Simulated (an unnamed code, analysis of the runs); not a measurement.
# From contact to tunnelling in a linear Pd-S chain, part 4 of 4

Wanted: the passage from contact to tunnelling in a linear Pd-S chain.

unnamed code; DFT PBE, plane waves, PAW; relaxation of a chain's period (the session's first sound run).

So far, conductance of the junction (G₀): step 4 (transmission between the leads, stretch of the bond -0.2 Å) 2.12; step 7 (stretch of the bond 0.7 Å) 1.20; step 8 (stretch of the bond 1.2 Å) 0.350; step 9 (stretch of the bond 1.8 Å) 0.0613; step 11 (stretch of the bond 2.5 Å) 0.00725.

### 12. Transmission between the leads, stretch of the bond 3.3 Å

Level of this step: DFT PBE, plane waves, PAW; transmission of a junction in a chain (unnamed code).

The bond is now opened by 3.3 Å, the other bonds kept.

The cell differs from the one that the last finished run ended in (c 28.233 → 29.033 Å).

input.yaml

```yaml
crystal:
  lattice:
    - [7.5, 0.0, 0.0]
    - [0.0, 7.5, 0.0]
    - [0.0, 0.0, 29.0325840998]
  atoms:
    - { symbol: Pd, position: [0.5, 0.5, 0.0] }
    - { symbol: S, position: [0.5, 0.5, 0.073861217] }
    - { symbol: Pd, position: [0.5, 0.5, 0.147722435] }
    - { symbol: S, position: [0.5, 0.5, 0.221583652] }
    - { symbol: Pd, position: [0.5, 0.5, 0.29544487] }
    - { symbol: S, position: [0.5, 0.5, 0.369306087] }
    - { symbol: Pd, position: [0.5, 0.5, 0.556832695] }
    - { symbol: S, position: [0.5, 0.5, 0.630693913] }
    - { symbol: Pd, position: [0.5, 0.5, 0.70455513] }
    - { symbol: S, position: [0.5, 0.5, 0.778416348] }
    - { symbol: Pd, position: [0.5, 0.5, 0.852277565] }
    - { symbol: S, position: [0.5, 0.5, 0.926138783] }
kpoints:
  mp_grid: { grid: [1, 1, 5] }
scf:
  occupations: { method: fermi_dirac, width: 0.05 }
hamiltonian:
  xc: pbe
output:
  transmission:
    e_range: [-2, 2]
    de: 0.035
    kmesh: [1, 1]
    reduced_basis: true
    leads: [[10, 0]]
  dos: { projected: true, e_range: [-4, 3] }
  write_potential: true
  write_density: true
  volumetric_format: npy
```

On the command line:

```
dft run input.yaml --threads 4 --pin off --max-ram 8192MiB --backend cpu --events-out ev --progress --plain --runs-dir out
```

Numbers of over 12 decimals in the logs are rounded to 6 here.

The log of the run:

```text
[...]
Crystal: 12 atoms, lattice volume = 1633.083 Å³
Basis set: ecut = 420 eV, 31865 PW (Γ)
Bands: 87, of which v1, the nominal top of the filled ones, is band 72 counted from 1 (71 counted from 0)
Symmetry: 8 space group operations
[...]
k-points: 3 of 5 (time reversal used)
[...]
basis      : 497 plane waves across, 37 finite elements along
  points     : 1, standing for a mesh of 1 x 1
[...]
filled         : 83.7 meV over the level at which it is neutral
    channels       : 2.000000e0 a spin
[...]
junction   : crystal 0 to crystal 0, 1.77 to 26.51 Å
    transmission   : 6.761437e-4 a spin
[...]
conductance    : 9.5816e10 S/m² at 300 K (9.6816e10 on every other energy)
[...]
resistance     : 1.0433e1 Ω µm² beyond half of each lead's own
[key lines of the parts left out:]
SCF converged after 15 iterations
Free energy (F): -47238.982341 eV
Fermi energy:    -3.673100 eV
```

Wall time 40 s (4 threads of Intel Xeon Platinum 8488C (Sapphire Rapids), shared host); peak memory 2.2 GiB.

The conductance is 7.0e-4 G₀, with 2 channels a spin open in the lead. The conductance is 0.096 times that of the last run that gave one. The lead's Hamiltonian steps by 86.5 meV, which the program calls too much for a lead. The largest term of the program's error estimate is 50 %.

### 13. Transmission between the leads, stretch of the bond 4.2 Å

The bond is now opened by 4.2 Å, the other bonds kept.

The cell differs from the one that the last finished run ended in (c 29.033 → 29.933 Å).

input.yaml, the sections that differ from step 12:

```yaml
crystal:
  lattice:
    - [7.5, 0.0, 0.0]
    - [0.0, 7.5, 0.0]
    - [0.0, 0.0, 29.9325840998]
  atoms:
    - { symbol: Pd, position: [0.5, 0.5, 0.0] }
    - { symbol: S, position: [0.5, 0.5, 0.07164039] }
    - { symbol: Pd, position: [0.5, 0.5, 0.143280781] }
    - { symbol: S, position: [0.5, 0.5, 0.214921171] }
    - { symbol: Pd, position: [0.5, 0.5, 0.286561561] }
    - { symbol: S, position: [0.5, 0.5, 0.358201952] }
    - { symbol: Pd, position: [0.5, 0.5, 0.570157658] }
    - { symbol: S, position: [0.5, 0.5, 0.641798048] }
    - { symbol: Pd, position: [0.5, 0.5, 0.713438439] }
    - { symbol: S, position: [0.5, 0.5, 0.785078829] }
    - { symbol: Pd, position: [0.5, 0.5, 0.856719219] }
    - { symbol: S, position: [0.5, 0.5, 0.92835961] }
# kpoints, scf, hamiltonian, output: as in step 12
```

The log of the run:

```text
[...]
Crystal: 12 atoms, lattice volume = 1683.708 Å³
Basis set: ecut = 420 eV, 32909 PW (Γ)
Bands: 87, of which v1, the nominal top of the filled ones, is band 72 counted from 1 (71 counted from 0)
Symmetry: 8 space group operations
[...]
k-points: 3 of 5 (time reversal used)
[...]
basis      : 497 plane waves across, 38 finite elements along
  points     : 1, standing for a mesh of 1 x 1
[...]
filled         : 83.7 meV over the level at which it is neutral
    channels       : 2.000000e0 a spin
[...]
junction   : crystal 0 to crystal 0, 1.77 to 27.41 Å
    transmission   : 4.555758e-5 a spin
[...]
conductance    : 6.8033e9 S/m² at 300 K (6.8670e9 on every other energy)
[...]
resistance     : 1.4698e2 Ω µm² beyond half of each lead's own
[key lines of the parts left out:]
SCF converged after 15 iterations
Free energy (F): -47238.956504 eV
Fermi energy:    -3.719114 eV
```

Elapsed: 43 s, on 4 threads; peak memory 2.3 GiB.

The conductance is 4.9e-5 G₀, with 2 channels a spin open in the lead. The conductance is 0.071 times that of the last run that gave one. The lead's Hamiltonian steps by 87.0 meV, which the program calls too much for a lead. The largest term of the program's error estimate is 125 %.

### 14. Side by side

Times are for 4 threads of Intel Xeon Platinum 8488C (Sapphire Rapids), shared host. The runs compared:

| no. | stretch of the bond (Å) | conductance at 300 K (G₀) | time | memory (GiB) |
| --- | --- | --- | --- | --- |
| 1 | -0.2 | 2.119 | 34 s | 2.0 |
| 2 | 0.3 | 1.977 | 28 s | 2.0 |
| 3 | 0.7 | 1.201 | 33 s | 2.0 |
| 4 | 1.2 | 0.3497 | 39 s | 2.1 |
| 5 | 1.8 | 0.06129 | 41 s | 2.1 |
| 6 | 2.5 | 0.007250 | 35 s | 2.1 |
| 7 | 3.3 | 6.96e-4 | 40 s | 2.2 |
| 8 | 4.2 | 4.94e-5 | 43 s | 2.3 |

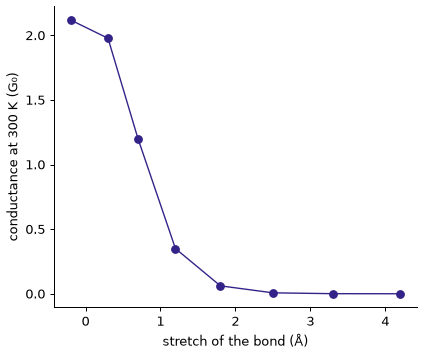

The series as plots.

The runs together. Table of transmission by energy, zero at the Fermi level:

| energy (eV) | -0.2 | 0.3 | 1.2 | 1.8 | 3.3 | 4.2 |
| --- | --- | --- | --- | --- | --- | --- |
| -2.0000 | 0 | 0 | 0 | 0 | 0 | 0 |
| -1.7550 | 0 | 0 | 0.0315 | 0.0154 | 2.2e-4 | 1.6e-5 |
| -1.5100 | 2.68 | 2.10 | 0.201 | 0.0339 | 4.0e-4 | 2.8e-5 |
| -1.2650 | 2.73 | 2.35 | 0.230 | 0.0379 | 4.2e-4 | 2.9e-5 |
| -0.9850 | 2.71 | 2.41 | 0.229 | 0.0365 | 3.5e-4 | 2.3e-5 |
| -0.7400 | 2.68 | 2.44 | 0.244 | 0.0360 | 2.9e-4 | 1.6e-5 |
| -0.4950 | 2.64 | 2.50 | 0.323 | 0.0447 | 3.1e-4 | 1.9e-5 |
| -0.2500 | 2.66 | 2.58 | 0.455 | 0.0587 | 0.00296 | 6.0e-4 |
| -0.2150 | 2.69 | 2.62 | 0.479 | 0.0571 | 0.00317 | 5.4e-4 |
| -0.0750 | 2.85 | 2.80 | 0.354 | 0.0611 | 6.5e-4 | 4.3e-5 |
| -0.0050 | 1.96 | 1.85 | 0.350 | 0.0618 | 6.8e-4 | 4.6e-5 |
| 0.2400 | 1.95 | 1.82 | 0.283 | 0.0495 | 5.8e-4 | 4.1e-5 |
| 0.4850 | 1.91 | 1.71 | 0.202 | 0.0322 | 4.2e-4 | 3.1e-5 |
| 0.7650 | 1.82 | 1.52 | 0.130 | 0.0219 | 3.1e-4 | 2.5e-5 |
| 1.0100 | 1.53 | 1.13 | 0.0310 | 0.00112 | 1.9e-5 | 1.9e-6 |
| 1.2550 | 0 | 0 | 0 | 0 | 0 | 0 |
| 1.5000 | 0 | 0 | 0 | 0 | 0 | 0 |
| 1.7450 | 0 | 0 | 0 | 0 | 0 | 0 |

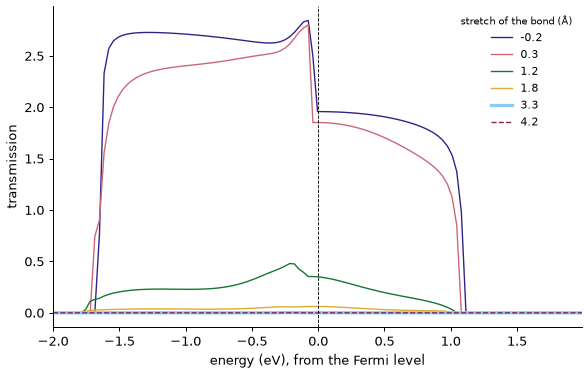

Transmission against energy.

### 15. The trend

This step: exponential fit of the tunnelling conductance (analysis of the runs above).

A straight line through the logarithm tests for exponential decay.

The conductance of the junction by stretch of one bond:

| stretch of one bond (Å) | conductance of the junction (G₀) |
| --- | --- |
| 1.800 | 0.0613 |
| 2.500 | 0.00725 |
| 3.300 | 7.0e-4 |
| 4.200 | 4.9e-5 |

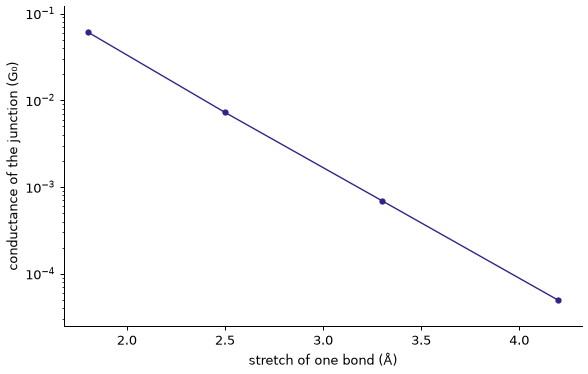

Conductance of the junction, plotted against stretch of one bond.

Least-squares line through the logarithm of the conductance of the junction (ln values against stretch of one bond). The fit:

| slope | intercept | r.m.s. residual | points |
| --- | --- | --- | --- |
| -2.963 | 2.515 | 0.02297 | 4 |

By hand, from the two widest gaps: β = ln(7.0e-4 / 4.9e-5) / 0.9 Å = 2.94 per Å. With G ∝ exp(−2κd), κ = 1.469 Å⁻¹, and a flat barrier of ħ²κ²/2m = 3.81 eV·Å² × κ² = 8.23 eV would give it.

### 16. The same system on other settings

This step: DFT revPBE, plane waves, PAW; transmission of a junction in a chain; changed: hamiltonian.xc = "revpbe", scf.eigensolver.kind = "davidson", scf.n_extra_bands = 16 (unnamed code).

The atoms of the transmission run (1.2 Å) are kept and the input is varied, to see whether the result depends on it.

input.yaml, the sections that differ from step 13:

```yaml
crystal:
  lattice:
    - [7.5, 0.0, 0.0]
    - [0.0, 7.5, 0.0]
    - [0.0, 0.0, 26.9325840998]
  atoms:
    - { symbol: Pd, position: [0.5, 0.5, 0.0] }
    - { symbol: S, position: [0.5, 0.5, 0.079620359] }
    - { symbol: Pd, position: [0.5, 0.5, 0.159240718] }
    - { symbol: S, position: [0.5, 0.5, 0.238861076] }
    - { symbol: Pd, position: [0.5, 0.5, 0.318481435] }
    - { symbol: S, position: [0.5, 0.5, 0.398101794] }
    - { symbol: Pd, position: [0.5, 0.5, 0.522277847] }
    - { symbol: S, position: [0.5, 0.5, 0.601898206] }
    - { symbol: Pd, position: [0.5, 0.5, 0.681518565] }
    - { symbol: S, position: [0.5, 0.5, 0.761138924] }
    - { symbol: Pd, position: [0.5, 0.5, 0.840759282] }
    - { symbol: S, position: [0.5, 0.5, 0.920379641] }
scf:
  occupations: { method: fermi_dirac, width: 0.05 }
  eigensolver: { kind: davidson }
  n_extra_bands: 16
hamiltonian:
  xc: revpbe
# kpoints, output: as in step 13
```

The log of the run:

```text
[...]
Crystal: 12 atoms, lattice volume = 1514.958 Å³
Basis set: ecut = 420 eV, 29643 PW (Γ)
Bands: 88, of which v1, the nominal top of the filled ones, is band 72 counted from 1 (71 counted from 0)
Symmetry: 8 space group operations
[...]
k-points: 3 of 5 (time reversal used)
[...]
SCF iter   1: F=—  HF=-47289.621927 eV  |F-HF|=—  |Δ(HF+E_count)|=         —  Δρ=8.73e-3  dr2=7.11e0  ethr=1.77e-3  ⟨swp⟩=18.7  Hψ=1296  notcnv=2
[...]
SCF iter  14: F=-47289.445687 eV  HF=-47289.445687 eV  |F-HF|=4.99e-8  |Δ(HF+E_count)|=   3.16e-8  Δρ=1.26e-6  dr2=4.80e-8  ethr=1.65e-10  ⟨swp⟩=3.0  Hψ=516  notcnv=0
SCF 1 converged in 14 iterations: F = -47289.445687 eV  dr2 = 4.80e-8
[...]
transmission: 34 of 204 steps passed
transmission: 68 of 204 steps passed
[...]
transmission: 204 of 204 steps passed
[...]
SCF converged after 14 iterations
Free energy (F): -47289.445687 eV
[...]
Internal energy: -47289.280368 eV  (E = F + TS)
E sigma→0 (E₀):  -47289.363028 eV
Entropy (-TS):   -0.165320 eV (-13.777 meV/atom)
Fermi energy:    -3.486977 eV
[...]
--- Band table (eV) ---
  k-point 0: bands = [... 68 lower, -3.9352, -3.7021, -3.6187, -3.5478, -3.3279, -3.3279, -2.9568, -2.9568, ... 12 higher]
  k-point 1: bands = [... 68 lower, -3.8956, -3.7141, -3.6120, -3.5491, -3.3702, -3.3702, -2.9258, -2.9258, ... 12 higher]
  k-point 2: bands = [... 68 lower, -3.8281, -3.7342, -3.6027, -3.5518, -3.4402, -3.4402, -2.8802, -2.8802, ... 12 higher]
--- Transmission ---
  basis      : 497 plane waves across, 34 finite elements along
  points     : 1, standing for a mesh of 1 x 1
[...]
filled         : 65.8 meV over the level at which it is neutral
    channels       : 2.000000e0 a spin
[...]
junction   : crystal 0 to crystal 0, 2.52 to 25.16 Å
    transmission   : 3.368021e-1 a spin
[...]
conductance    : 4.6419e13 S/m² at 300 K (4.6907e13 on every other energy)
[...]
resistance     : 1.8001e-2 Ω µm² beyond half of each lead's own
```

Wall time 42 s (4 threads); peak memory 2.3 GiB.

This step gave:

| Property | Result |
| --- | --- |
| energy at zero smearing | -47289.3630 eV |
| transmission at the energy nearest the Fermi level, one spin | 0.3368 |
| step of the lead's Hamiltonian | 84.9 meV |
| conductance of the lead as this run defines it | 2.050 G₀ |
| conductance of the junction | 0.3370 G₀ |

The transmission, one spin by energy, zero at the Fermi level:

| energy (eV) | transmission, one spin |
| --- | --- |
| -2.0000 | 0 |
| -1.7550 | 0.0636 |
| -1.5100 | 0.197 |
| -1.2650 | 0.223 |
| -0.9850 | 0.223 |
| -0.7400 | 0.238 |
| -0.4950 | 0.315 |
| -0.2500 | 0.450 |
| -0.1800 | 0.475 |
| -0.0050 | 0.337 |
| 0.2400 | 0.274 |
| 0.4850 | 0.196 |
| 0.7650 | 0.124 |
| 1.0100 | 0.0221 |
| 1.2550 | 0 |
| 1.5000 | 0 |
| 1.7450 | 0 |

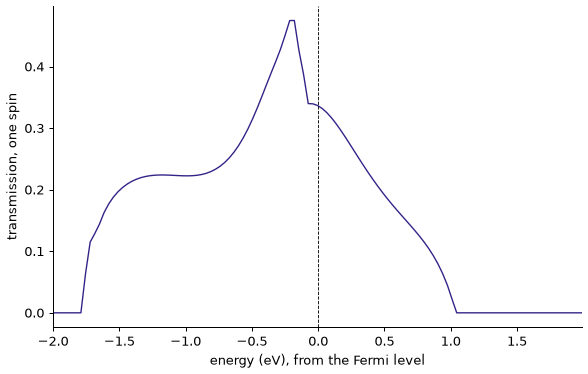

Transmission, one spin, plotted against energy.

It took 42 s against 39 s for the run it varies, and the conductance is 0.337 G₀ against 0.350 G₀.

The two runs compared:

| quantity | this run | the run it varies | difference |
| --- | --- | --- | --- |
| transmission at the energy nearest the Fermi level, one spin | 0.33680 | 0.35046 | -0.0137 |
| conductance of the lead as this run defines it (G₀) | 2.0499 | 2.0384 | 0.0115 |
| conductance of the junction (G₀) | 0.33700 | 0.34969 | -0.0127 |

### 17. The same system on other settings

This step: DFT PBE, plane waves, PAW; transmission of a junction in a chain; changed: kpoints.mp_grid.grid = [1, 1, 4] (unnamed code).

The atoms of the transmission run (1.2 Å) are kept and the input is varied, to see whether the result depends on it.

Edit input.yaml of step 16 so:

```diff
@@ -19,9 +19,7 @@
 kpoints:
-  mp_grid: { grid: [1, 1, 5] }
+  mp_grid: { grid: [1, 1, 4] }
 scf:
   occupations: { method: fermi_dirac, width: 0.05 }
-  eigensolver: { kind: davidson }
-  n_extra_bands: 16
 hamiltonian:
-  xc: revpbe
+  xc: pbe
 output:
```

The log of the run:

```text
[...]
Crystal: 12 atoms, lattice volume = 1514.958 Å³
Basis set: ecut = 420 eV, 29643 PW (Γ)
Bands: 87, of which v1, the nominal top of the filled ones, is band 72 counted from 1 (71 counted from 0)
Symmetry: 8 space group operations
[...]
k-points: 3 of 4 (time reversal used)
[...]
SCF iter   1: F=—  HF=-47239.682095 eV  |F-HF|=—  |Δ(HF+E_count)|=         —  Δρ=8.76e-3  dr2=6.65e0  ethr=1.77e-3  ⟨swp⟩=15.0  Hψ=1405  notcnv=0  defer=2
[...]
SCF iter  14: F=-47239.465126 eV  HF=-47239.465126 eV  |F-HF|=2.62e-8  |Δ(HF+E_count)|=   3.81e-9  Δρ=9.02e-7  dr2=2.93e-8  ethr=6.94e-11  ⟨swp⟩=18.3  Hψ=835  notcnv=0
SCF 1 converged in 14 iterations: F = -47239.465126 eV  dr2 = 2.93e-8
[...]
transmission: 34 of 204 steps passed
transmission: 68 of 204 steps passed
[...]
transmission: 204 of 204 steps passed
[...]
SCF converged after 14 iterations
Free energy (F): -47239.465126 eV
[...]
Internal energy: -47239.309322 eV  (E = F + TS)
E sigma→0 (E₀):  -47239.387224 eV
Entropy (-TS):   -0.155804 eV (-12.984 meV/atom)
Fermi energy:    -3.590310 eV
[...]
--- Band table (eV) ---
  k-point 0: bands = [... 68 lower, -4.0327, -3.8101, -3.7269, -3.6571, -3.4236, -3.4236, -3.0518, -3.0518, ... 11 higher]
  k-point 1: bands = [... 68 lower, -3.9739, -3.8269, -3.7179, -3.6591, -3.4858, -3.4858, -3.0071, -3.0071, ... 11 higher]
  k-point 2: bands = [... 68 lower, -3.9102, -3.8448, -3.7100, -3.6614, -3.5513, -3.5513, -2.9663, -2.9663, ... 11 higher]
--- Transmission ---
  basis      : 497 plane waves across, 34 finite elements along
  points     : 1, standing for a mesh of 1 x 1
[...]
filled         : 68.8 meV over the level at which it is neutral
    channels       : 2.000000e0 a spin
[...]
junction   : crystal 0 to crystal 0, 2.52 to 25.16 Å
    transmission   : 3.503566e-1 a spin
[...]
conductance    : 4.8153e13 S/m² at 300 K (4.8677e13 on every other energy)
[...]
resistance     : 1.7206e-2 Ω µm² beyond half of each lead's own
```

Run time: 37 s. Hardware: 4 threads; peak memory 1.9 GiB.

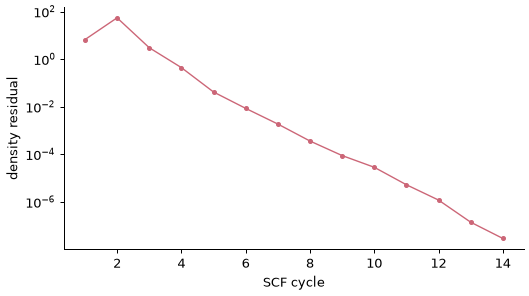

Residual by cycle in this run.

The run finished with changed settings (kpoints.mp_grid.grid = [1, 1, 4]); it serves as a test.

### 18. What came out

```json
{
 "conductance, bond stretched by -0.2 Å": "2.12 G₀",
 "conductance, bond stretched by 0.3 Å": "1.98 G₀",
 "conductance, bond stretched by 0.7 Å": "1.20 G₀",
 "conductance, bond stretched by 1.2 Å": "0.350 G₀",
 "conductance, bond stretched by 1.8 Å": "0.0613 G₀",
 "conductance, bond stretched by 2.5 Å": "0.00725 G₀",
 "conductance, bond stretched by 3.3 Å": "7.0e-4 G₀",
 "conductance, bond stretched by 4.2 Å": "4.9e-5 G₀",
 "mean slope of −ln G over the 4 widest gaps": "2.96 per Å, one decade in 0.78 Å"
}
```

In words: The conductance falls from 2.12 G₀ to 4.9e-5 G₀ as the bond goes from -0.2 to 4.2 Å of stretch. If the last points tunnel through a flat barrier, the slope of 2.96 per Å, fitted over the 4 widest gaps, answers to an apparent barrier of 8.4 eV; this is no work function, since the chain's confinement and orbital character enter. The other bonds were kept at the relaxed length, so the jump to contact of a real chain is absent. Transport is coherent and elastic here: the atoms are frozen, so scattering by vibrations plays no part. In 9 runs the program finds the step of the lead's Hamiltonian too large, so longer leads may change the transmission. One term of the program's error estimate for a conductance, of a junction or of the perfect wire, reaches 125 % in this session. A junction with open d shells ran without spin, and none was tried there; atoms at the junction may want a moment. Conductances of a perfect chain off the multiples of half a G0 come from band edges within the thermal window; the square box also splits pairs of bands that an isolated chain keeps degenerate, which moves such edges.

[Logs are printed without paths, hosts, clocks, repeated set-up lines and the standing remarks that a program may print on its own settings, such as how far it seeks lower states.]

[Hosts, paths, dates, database ids (printed as entryN), source tags and the programs' standing remarks are cut or masked in the printed files.]
